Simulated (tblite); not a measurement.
# Run report: C5H10B2F2Si, geometry relaxation

The run: geometry relaxation of C5H10B2F2Si, SMILES FB(F)CB[SiH]1CC=CC1. Method and program: GFN2-xTB geometry optimisation, gas phase (tblite 0.8.0).

It belongs to a series of runs on one base structure; here: BH inserted into a C-Si bond.

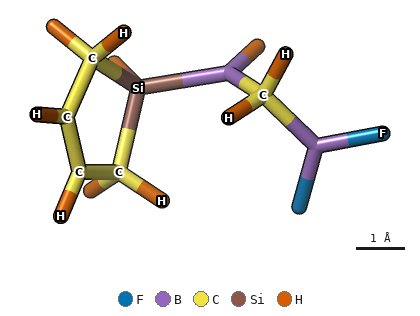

The input geometry (stick view, seen at a tilt).

## Results in brief

```json
{"quantity": "outcome", "value": "converged"}
{"quantity": "total energy", "value": "−802.9488 eV"}
{"quantity": "hardware", "value": "1 CPU thread, shared host"}
{"quantity": "wall time", "value": "0.87 s"}
{"quantity": "peak memory", "value": "0.18 GiB"}
```

## Input
```
{"job": {"kind": "relax", "xc": "GFN2-xTB", "basis": "xTB"}, "charge": 0, "multiplicity": 1}
F      4.424900    -0.506100     0.843200
B      3.024700    -0.752000     0.518300
F      2.608900    -2.103400     0.215900
C      1.971500     0.434800     0.576300
B      1.331600     0.650300    -0.845900
Si    -0.577800     0.398400    -1.140400
C     -1.121600    -1.261500    -0.541200
C     -2.008200    -0.946100     0.625200
C     -2.225400     0.332900     0.922900
C     -1.569800     1.377600     0.085000
H      2.472800     1.360400     0.904500
H      1.178900     0.169000     1.323700
H      2.011400     0.977000    -1.751000
H     -0.987100     0.651700    -2.526700
H     -0.259100    -1.863800    -0.202200
H     -1.694900    -1.791800    -1.317000
H     -2.478700    -1.741000     1.199900
H     -2.877100     0.609800     1.748300
H     -0.908400     2.021000     0.711300
H     -2.321900     1.993400    -0.438100
```

The first line tells a small driver script what to run in tblite; the rest is the geometry in Å.

Run as:
```bash
OMP_NUM_THREADS=1 python <driver script> task.json out
```

## Log
```
step      E/eV     max force
  0    -802.03499    3.652
  1    -802.51296    2.486
  2    -802.69131    2.928
  3    -802.79093    0.820
  4    -802.82998    0.385
  5    -802.85874    0.418
  6    -802.86986    0.393
  7    -802.88518    0.280
  8    -802.89420    0.284
  9    -802.89928    0.227
 10    -802.90366    0.176
 11    -802.90656    0.116
 12    -802.90810    0.093
 13    -802.90898    0.083
 14    -802.90982    0.071
 15    -802.91074    0.074
 16    -802.91160    0.077
 17    -802.91231    0.073
 18    -802.91294    0.063
 19    -802.91357    0.054
 20    -802.91421    0.058
 21    -802.91480    0.060
 22    -802.91535    0.063
 23    -802.91586    0.065
 24    -802.91638    0.055
 25    -802.91695    0.071
 26    -802.91764    0.078
 27    -802.91848    0.096
 28    -802.91948    0.094
 29    -802.92063    0.085
 30    -802.92194    0.113
 31    -802.92333    0.106
 32    -802.92465    0.082
 33    -802.92597    0.092
 34    -802.92759    0.145
 35    -802.92962    0.179
 36    -802.93165    0.145
 37    -802.93273    0.172
 38    -802.93216    0.169
 39    -802.93403    0.057
 40    -802.93449    0.070
 41    -802.93578    0.125
 42    -802.93650    0.092
 43    -802.93721    0.061
 44    -802.93760    0.043
 45    -802.93808    0.052
 46    -802.93867    0.078
 47    -802.93895    0.095
 48    -802.93953    0.052
 49    -802.93986    0.064
 50    -802.94039    0.063
 51    -802.94093    0.066
 52    -802.94159    0.065
 53    -802.94201    0.038
 54    -802.94228    0.034
 55    -802.94252    0.038
 56    -802.94289    0.055
 57    -802.94337    0.056
 58    -802.94382    0.040
 59    -802.94413    0.041
 60    -802.94434    0.038
 61    -802.94458    0.040
 62    -802.94487    0.046
 63    -802.94515    0.046
 64    -802.94538    0.039
 65    -802.94560    0.037
 66    -802.94580    0.037
 67    -802.94595    0.021
 68    -802.94606    0.023
 69    -802.94613    0.020
 70    -802.94623    0.027
 71    -802.94637    0.037
 72    -802.94656    0.037
 73    -802.94677    0.036
 74    -802.94696    0.034
 75    -802.94712    0.032
 76    -802.94727    0.030
 77    -802.94745    0.030
 78    -802.94763    0.034
 79    -802.94779    0.028
 80    -802.94793    0.028
 81    -802.94809    0.028
 82    -802.94827    0.029
 83    -802.94842    0.032
 84    -802.94849    0.022
 85    -802.94854    0.017
 86    -802.94857    0.020
 87    -802.94861    0.016
 88    -802.94864    0.020
 89    -802.94867    0.018
 90    -802.94870    0.014
 91    -802.94874    0.011
 92    -802.94876    0.009
```

## Trajectory as extended XYZ (Å, eV, eV/Å), 11 of the 93 frames kept, from step=0 to step=92
```
20
Properties=species:S:1:pos:R:3:forces:R:3 step=0 energy=-802.03499
F     4.4249   -0.5061    0.8432   -3.3600  -1.0570  -0.9650
B     3.0247   -0.7520    0.5183    1.4920  -1.4150   0.3820
F     2.6089   -2.1034    0.2159    1.3810   3.1750   0.7520
C     1.9715    0.4348    0.5763    0.0520  -0.5640   0.5880
B     1.3316    0.6503   -0.8459    0.1500   0.1660  -0.5070
Si   -0.5778    0.3984   -1.1404    1.6920   0.6780  -1.3780
C    -1.1216   -1.2615   -0.5412   -0.4050  -1.3140   0.4440
C    -2.0082   -0.9461    0.6252   -0.3390   0.4300   0.3050
C    -2.2254    0.3329    0.9229   -0.2420  -0.6860   0.2000
C    -1.5698    1.3776    0.0850   -0.4430   1.0480   0.6780
H     2.4728    1.3604    0.9045   -0.1100  -0.4270  -0.0720
H     1.1789    0.1690    1.3237    0.6420   0.2320  -0.4910
H     2.0114    0.9770   -1.7510    0.1120  -0.0070   0.2650
H    -0.9871    0.6517   -2.5267   -0.2800   0.0150  -0.1740
H    -0.2591   -1.8638   -0.2022   -0.5520  -0.1040  -0.2990
H    -1.6949   -1.7918   -1.3170    0.3210  -0.2160   0.4240
H    -2.4787   -1.7410    1.1999    0.1930   0.0630  -0.2050
H    -2.8771    0.6098    1.7483    0.1660   0.0950  -0.1670
H    -0.9084    2.0210    0.7113   -0.7350  -0.1360  -0.3570
H    -2.3219    1.9934   -0.4381    0.2650   0.0220   0.5770
20
Properties=species:S:1:pos:R:3:forces:R:3 step=9 energy=-802.89928
F     4.3145   -0.5940    0.7856   -0.0200   0.0720  -0.0120
B     3.0254   -0.7443    0.5486   -0.0410   0.0350  -0.0500
F     2.7031   -1.9921    0.2574   -0.0800  -0.0100   0.0300
C     1.9707    0.4307    0.5731    0.1770  -0.1420  -0.0060
B     1.3831    0.6649   -0.8821    0.0980   0.0490   0.0990
Si   -0.5219    0.4162   -1.1976   -0.0090  -0.0050   0.0550
C    -1.1348   -1.2798   -0.5343   -0.0200  -0.0320  -0.0020
C    -2.0220   -0.9423    0.6248    0.0020   0.0010  -0.0060
C    -2.2361    0.3269    0.9209    0.0110   0.0080  -0.0150
C    -1.5812    1.3876    0.0877   -0.0250   0.0030  -0.0010
H     2.4930    1.3297    0.9124   -0.0720  -0.0620  -0.0120
H     1.1951    0.1779    1.3039    0.0380   0.1140  -0.1360
H     2.1174    1.0024   -1.7305    0.0860   0.0250   0.0780
H    -1.0450    0.6546   -2.5605   -0.0840  -0.0160   0.0210
H    -0.3180   -1.9255   -0.2090    0.0310  -0.0100   0.0510
H    -1.6884   -1.8568   -1.2734   -0.0800  -0.0120  -0.0380
H    -2.4657   -1.7539    1.1861    0.0040   0.0150  -0.0150
H    -2.8688    0.6353    1.7434    0.0180  -0.0070  -0.0330
H    -0.9879    2.0476    0.7232    0.0330  -0.0100   0.0360
H    -2.3378    2.0255   -0.3678   -0.0690  -0.0170  -0.0430
20
Properties=species:S:1:pos:R:3:forces:R:3 step=18 energy=-802.91294
F     4.3143   -0.5898    0.7618   -0.0140  -0.0080  -0.0310
B     3.0225   -0.7498    0.5451    0.0030  -0.0070  -0.0130
F     2.6862   -1.9995    0.2795   -0.0200  -0.0040   0.0330
C     1.9839    0.4285    0.5667    0.0010  -0.0080   0.0170
B     1.4032    0.6798   -0.8842    0.0480   0.0130   0.0380
Si   -0.5088    0.4141   -1.1894   -0.0130  -0.0110   0.0140
C    -1.1360   -1.2836   -0.5356    0.0100  -0.0140   0.0090
C    -2.0233   -0.9426    0.6207    0.0040  -0.0390   0.0110
C    -2.2359    0.3256    0.9156   -0.0080   0.0340   0.0240
C    -1.5827    1.3862    0.0845    0.0090   0.0070   0.0090
H     2.5073    1.3225    0.9126   -0.0250  -0.0220   0.0020
H     1.1879    0.1939    1.2753    0.0230   0.0230   0.0180
H     2.1654    1.0296   -1.7011   -0.0150   0.0390  -0.0410
H    -1.0819    0.6424   -2.5313   -0.0190   0.0050  -0.0560
H    -0.3257   -1.9339   -0.2019    0.0130  -0.0310   0.0000
H    -1.7011   -1.8534   -1.2741    0.0130   0.0090  -0.0210
H    -2.4688   -1.7508    1.1833   -0.0100  -0.0210  -0.0030
H    -2.8682    0.6327    1.7369   -0.0150   0.0130   0.0060
H    -0.9957    2.0472    0.7253   -0.0030   0.0270   0.0090
H    -2.3477    2.0116   -0.3776    0.0160  -0.0020  -0.0240
20
Properties=species:S:1:pos:R:3:forces:R:3 step=28 energy=-802.91948
F     4.3121   -0.6115    0.6775   -0.0190  -0.0270  -0.0300
B     3.0081   -0.7625    0.5408    0.0170   0.0020  -0.0220
F     2.6404   -2.0177    0.3522   -0.0120   0.0310   0.0240
C     1.9931    0.4351    0.5685   -0.0350   0.0310   0.0260
B     1.4100    0.7060   -0.8801    0.0700   0.0030   0.0620
Si   -0.4958    0.4070   -1.1818    0.0390  -0.0160   0.0320
C    -1.1230   -1.2890   -0.5270   -0.0060  -0.0240  -0.0270
C    -2.0185   -0.9466    0.6222   -0.0070  -0.0420  -0.0080
C    -2.2307    0.3221    0.9151   -0.0270   0.0440   0.0080
C    -1.5724    1.3805    0.0863   -0.0140   0.0310  -0.0220
H     2.5272    1.3171    0.9263    0.0290  -0.0080  -0.0450
H     1.1957    0.2126    1.2784   -0.0170  -0.0270   0.0040
H     2.1557    1.1019   -1.6922   -0.0070   0.0140  -0.0020
H    -1.0919    0.6249   -2.5171    0.0140   0.0070  -0.0510
H    -0.3303   -1.9629   -0.1973    0.0360   0.0330   0.0080
H    -1.6893   -1.8374   -1.2799   -0.0280  -0.0360  -0.0160
H    -2.4763   -1.7559    1.1728   -0.0040  -0.0150   0.0260
H    -2.8741    0.6355    1.7248   -0.0160  -0.0070   0.0330
H    -1.0120    2.0644    0.7271    0.0350  -0.0200  -0.0050
H    -2.3334    1.9871   -0.4046   -0.0480   0.0260   0.0030
20
Properties=species:S:1:pos:R:3:forces:R:3 step=37 energy=-802.93273
F     4.2897   -0.6965    0.4287   -0.1640  -0.0530   0.0000
B     2.9742   -0.7823    0.5269    0.0260  -0.0760  -0.0670
F     2.5135   -2.0228    0.5394    0.1070   0.0730  -0.0030
C     2.0180    0.4589    0.5898   -0.0170   0.0410   0.0030
B     1.4181    0.7650   -0.8447    0.0240  -0.0010   0.0440
Si   -0.4734    0.3905   -1.1723   -0.0220  -0.0080   0.0390
C    -1.1151   -1.3055   -0.5271    0.0050   0.0040   0.0160
C    -2.0207   -0.9573    0.6154    0.0140  -0.0230   0.0000
C    -2.2392    0.3130    0.9013    0.0040   0.0330  -0.0020
C    -1.5830    1.3716    0.0676    0.0070   0.0050  -0.0010
H     2.5997    1.3124    0.9400   -0.0040   0.0100  -0.0090
H     1.2257    0.2430    1.3080    0.0140   0.0370   0.0060
H     2.1237    1.2650   -1.6379    0.0000  -0.0400   0.0530
H    -1.0203    0.5939   -2.5286   -0.0280   0.0150  -0.0750
H    -0.3186   -1.9694   -0.1851    0.0040   0.0190   0.0240
H    -1.6726   -1.8690   -1.2781    0.0090   0.0350   0.0050
H    -2.4772   -1.7625    1.1751    0.0150  -0.0030  -0.0120
H    -2.8822    0.6244    1.7140    0.0020  -0.0040  -0.0220
H    -1.0205    2.0592    0.7037    0.0000  -0.0260   0.0190
H    -2.3449    1.9792   -0.4241    0.0040  -0.0390  -0.0170
20
Properties=species:S:1:pos:R:3:forces:R:3 step=46 energy=-802.93867
F     4.2344   -0.7574    0.2686    0.0460   0.0280  -0.0280
B     2.9391   -0.7980    0.5065   -0.0370   0.0240   0.0080
F     2.4691   -2.0240    0.6337   -0.0430  -0.0570  -0.0110
C     2.0275    0.4755    0.6091   -0.0390   0.0360  -0.0070
B     1.4141    0.7973   -0.8148    0.0380  -0.0200   0.0260
Si   -0.4654    0.3869   -1.1762    0.0250  -0.0030   0.0740
C    -1.1017   -1.3066   -0.5211    0.0030  -0.0100   0.0080
C    -2.0166   -0.9633    0.6148    0.0090  -0.0160  -0.0040
C    -2.2445    0.3065    0.8929   -0.0020   0.0260  -0.0060
C    -1.5867    1.3610    0.0566   -0.0090   0.0210   0.0010
H     2.6464    1.3095    0.9427    0.0050  -0.0180  -0.0020
H     1.2472    0.2868    1.3464    0.0050   0.0030   0.0090
H     2.1178    1.3324   -1.5842   -0.0060  -0.0230  -0.0160
H    -0.9878    0.5804   -2.5475   -0.0200   0.0020  -0.0020
H    -0.3054   -1.9632   -0.1662    0.0120  -0.0040  -0.0150
H    -1.6538   -1.8712   -1.2742    0.0200  -0.0150  -0.0010
H    -2.4693   -1.7706    1.1742    0.0130  -0.0030  -0.0110
H    -2.8932    0.6208    1.6996   -0.0010  -0.0020  -0.0180
H    -1.0288    2.0482    0.6967   -0.0140   0.0180  -0.0060
H    -2.3474    1.9597   -0.4455   -0.0080   0.0140   0.0020
20
Properties=species:S:1:pos:R:3:forces:R:3 step=55 energy=-802.94252
F     4.1795   -0.7781    0.1580    0.0220  -0.0170  -0.0120
B     2.9041   -0.8082    0.4921    0.0130   0.0020   0.0160
F     2.4330   -2.0296    0.6608   -0.0270   0.0100  -0.0090
C     2.0284    0.4865    0.6333   -0.0150   0.0180  -0.0120
B     1.4180    0.8038   -0.7911    0.0190   0.0230   0.0090
Si   -0.4564    0.3905   -1.1631    0.0230   0.0100   0.0230
C    -1.0813   -1.3083   -0.5154    0.0060   0.0020   0.0080
C    -2.0061   -0.9656    0.6127    0.0060  -0.0060  -0.0030
C    -2.2501    0.3040    0.8817   -0.0030   0.0110   0.0040
C    -1.5960    1.3652    0.0499   -0.0040  -0.0040   0.0060
H     2.6829    1.2998    0.9489   -0.0020  -0.0080   0.0100
H     1.2587    0.3268    1.3874   -0.0030  -0.0170  -0.0120
H     2.1250    1.3306   -1.5630    0.0000  -0.0250  -0.0160
H    -0.9744    0.5744   -2.5360   -0.0140   0.0090  -0.0340
H    -0.2806   -1.9585   -0.1584    0.0030   0.0070   0.0190
H    -1.6222   -1.8815   -1.2705    0.0040   0.0100   0.0030
H    -2.4533   -1.7765    1.1716   -0.0010   0.0180   0.0010
H    -2.9096    0.6164    1.6801   -0.0070  -0.0180  -0.0050
H    -1.0480    2.0593    0.6917   -0.0210  -0.0060   0.0040
H    -2.3566    1.9597   -0.4586    0.0000  -0.0190   0.0010
20
Properties=species:S:1:pos:R:3:forces:R:3 step=64 energy=-802.94538
F     4.1717   -0.7907    0.1410   -0.0150  -0.0060   0.0130
B     2.8976   -0.8058    0.4825    0.0000  -0.0200  -0.0060
F     2.4042   -2.0216    0.6277    0.0030  -0.0120   0.0020
C     2.0289    0.4921    0.6402    0.0020   0.0050  -0.0090
B     1.4278    0.8022   -0.7901    0.0120   0.0060   0.0070
Si   -0.4532    0.4077   -1.1541    0.0220  -0.0050   0.0140
C    -1.0630   -1.2980   -0.5050    0.0100  -0.0030  -0.0030
C    -1.9990   -0.9643    0.6155    0.0010  -0.0030  -0.0120
C    -2.2582    0.3030    0.8791   -0.0170  -0.0050   0.0150
C    -1.6088    1.3706    0.0523   -0.0080  -0.0250   0.0100
H     2.6859    1.2986    0.9665   -0.0040   0.0120  -0.0230
H     1.2567    0.3292    1.3912    0.0020  -0.0040  -0.0160
H     2.1529    1.2711   -1.5826   -0.0080   0.0020   0.0080
H    -0.9749    0.5855   -2.5285    0.0020   0.0050  -0.0080
H    -0.2595   -1.9402   -0.1406    0.0150   0.0090   0.0070
H    -1.5928   -1.8763   -1.2637    0.0030   0.0010  -0.0020
H    -2.4436   -1.7772    1.1735    0.0080   0.0110  -0.0080
H    -2.9296    0.6040    1.6711   -0.0140   0.0180   0.0110
H    -1.0744    2.0689    0.7011   -0.0320   0.0080  -0.0210
H    -2.3739    1.9518   -0.4651    0.0170   0.0050   0.0220
20
Properties=species:S:1:pos:R:3:forces:R:3 step=74 energy=-802.94696
F     4.1447   -0.8326    0.0975    0.0040  -0.0010   0.0170
B     2.8811   -0.8215    0.4753    0.0080  -0.0030  -0.0240
F     2.3724   -2.0283    0.6445   -0.0030   0.0120   0.0090
C     2.0389    0.4933    0.6374   -0.0080   0.0020  -0.0070
B     1.4337    0.8170   -0.7868    0.0110  -0.0180  -0.0100
Si   -0.4473    0.4204   -1.1422    0.0130   0.0120   0.0060
C    -1.0423   -1.2905   -0.4929    0.0040   0.0050  -0.0020
C    -1.9951   -0.9661    0.6169    0.0040   0.0030  -0.0090
C    -2.2701    0.2988    0.8780   -0.0060  -0.0040   0.0010
C    -1.6237    1.3713    0.0543   -0.0130  -0.0090   0.0040
H     2.7049    1.2966    0.9532    0.0140  -0.0290   0.0110
H     1.2665    0.3407    1.3898    0.0060   0.0110   0.0140
H     2.1611    1.2800   -1.5803   -0.0190   0.0080   0.0010
H    -0.9534    0.5930   -2.5232   -0.0210   0.0010  -0.0050
H    -0.2333   -1.9194   -0.1173    0.0020   0.0070   0.0030
H    -1.5548   -1.8778   -1.2566    0.0020  -0.0030   0.0080
H    -2.4365   -1.7838    1.1706    0.0080   0.0130  -0.0090
H    -2.9530    0.5953    1.6625    0.0010   0.0050  -0.0040
H    -1.1088    2.0828    0.7044   -0.0070  -0.0130  -0.0110
H    -2.3902    1.9414   -0.4728   -0.0010   0.0010   0.0060
20
Properties=species:S:1:pos:R:3:forces:R:3 step=83 energy=-802.94842
F     4.1260   -0.8766    0.0776    0.0010  -0.0110   0.0030
B     2.8663   -0.8414    0.4667    0.0120  -0.0010  -0.0010
F     2.3429   -2.0364    0.6679   -0.0030  -0.0020  -0.0060
C     2.0530    0.4916    0.6284   -0.0060   0.0070   0.0020
B     1.4363    0.8321   -0.7869    0.0050   0.0050   0.0050
Si   -0.4471    0.4350   -1.1356    0.0150   0.0250   0.0120
C    -1.0201   -1.2807   -0.4821   -0.0030   0.0040   0.0000
C    -1.9901   -0.9658    0.6151   -0.0010  -0.0050  -0.0030
C    -2.2840    0.2955    0.8721    0.0030  -0.0130   0.0000
C    -1.6430    1.3736    0.0521   -0.0110  -0.0030   0.0110
H     2.7468    1.2715    0.9438   -0.0060   0.0040  -0.0130
H     1.2861    0.3572    1.3901    0.0040   0.0020   0.0080
H     2.1532    1.3056   -1.5840   -0.0080  -0.0030   0.0100
H    -0.9550    0.6021   -2.5167   -0.0160  -0.0050  -0.0070
H    -0.2033   -1.8900   -0.0912   -0.0090  -0.0010  -0.0050
H    -1.5131   -1.8836   -1.2463    0.0050  -0.0080   0.0070
H    -2.4269   -1.7884    1.1645    0.0020   0.0010   0.0040
H    -2.9775    0.5842    1.6506    0.0040   0.0050  -0.0160
H    -1.1426    2.0914    0.7060    0.0050  -0.0040  -0.0080
H    -2.4132    1.9339   -0.4800    0.0070   0.0040  -0.0040
20
Properties=species:S:1:pos:R:3:forces:R:3 step=92 energy=-802.94876
F     4.1311   -0.8866    0.0896   -0.0050   0.0010   0.0010
B     2.8679   -0.8450    0.4665    0.0020   0.0020   0.0020
F     2.3372   -2.0382    0.6600   -0.0020   0.0020  -0.0050
C     2.0567    0.4903    0.6265   -0.0010   0.0060  -0.0010
B     1.4347    0.8336   -0.7861    0.0030  -0.0060  -0.0040
Si   -0.4492    0.4398   -1.1347    0.0050   0.0070   0.0030
C    -1.0163   -1.2778   -0.4810   -0.0010  -0.0030   0.0050
C    -1.9894   -0.9658    0.6141   -0.0010   0.0000   0.0020
C    -2.2877    0.2947    0.8697    0.0000  -0.0030   0.0000
C    -1.6472    1.3750    0.0523   -0.0030  -0.0010   0.0050
H     2.7510    1.2719    0.9360    0.0030  -0.0020  -0.0020
H     1.2934    0.3580    1.3925    0.0030   0.0010  -0.0010
H     2.1512    1.3045   -1.5848   -0.0030   0.0020   0.0050
H    -0.9658    0.6033   -2.5134    0.0000  -0.0010  -0.0060
H    -0.1977   -1.8826   -0.0877    0.0010  -0.0040   0.0020
H    -1.5041   -1.8863   -1.2440   -0.0020   0.0010   0.0010
H    -2.4234   -1.7893    1.1644   -0.0030   0.0010  -0.0010
H    -2.9846    0.5830    1.6450    0.0010  -0.0010  -0.0050
H    -1.1466    2.0917    0.7071   -0.0010  -0.0030   0.0000
H    -2.4164    1.9365   -0.4800    0.0050   0.0020   0.0000
```

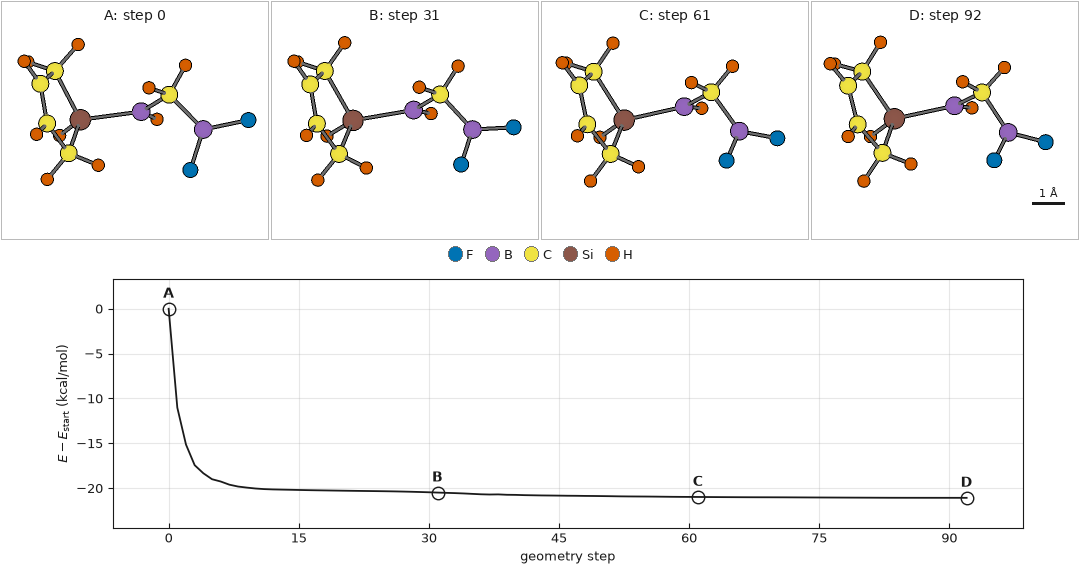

Frames of the relaxation (ball-and-stick view, seen at a tilt) above the curves, on which the letters mark them (steps are counted from 0).

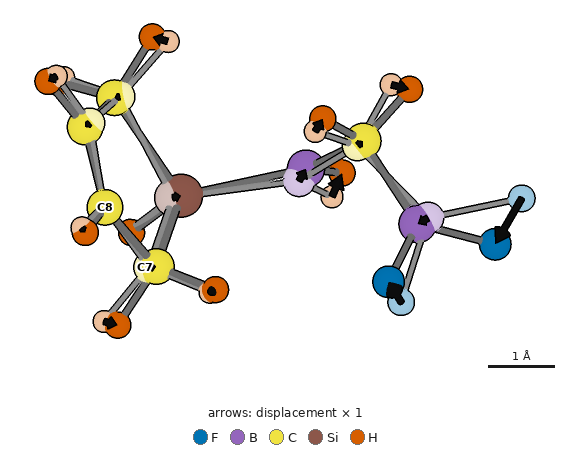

Start (faint) and end (solid) with the displacements as black arrows, at true length (ball-and-stick view, seen at a tilt). The two geometries are laid on each other by the best rigid fit. The energy falls by 21.1 kcal/mol in 92 geometry steps. The largest force component goes from 3.4 to 0.007 eV/Å. The atom that moves furthest after the best rigid fit is F1 (0.89 Å). Largest moves by element: F 0.89 Å, H 0.40 Å, B 0.22 Å, Si 0.14 Å, C 0.12 Å. Among the contacts that change: F1–B2 1.458 → 1.319 Å, B2–F3 1.446 → 1.320 Å, Si6–C7 1.847 → 1.923 Å, Si6–C10 1.856 → 1.928 Å. Among the angles that change: B5–Si6–H14 113.2° → 118.7°, F1–B2–F3 118.7° → 113.5°, H15–C7–H16 111.1° → 106.2°. (Atoms are counted from 1 in the order of the input.)

Hardware used: one thread of Arm Neoverse V1. The machine was shared with other jobs.
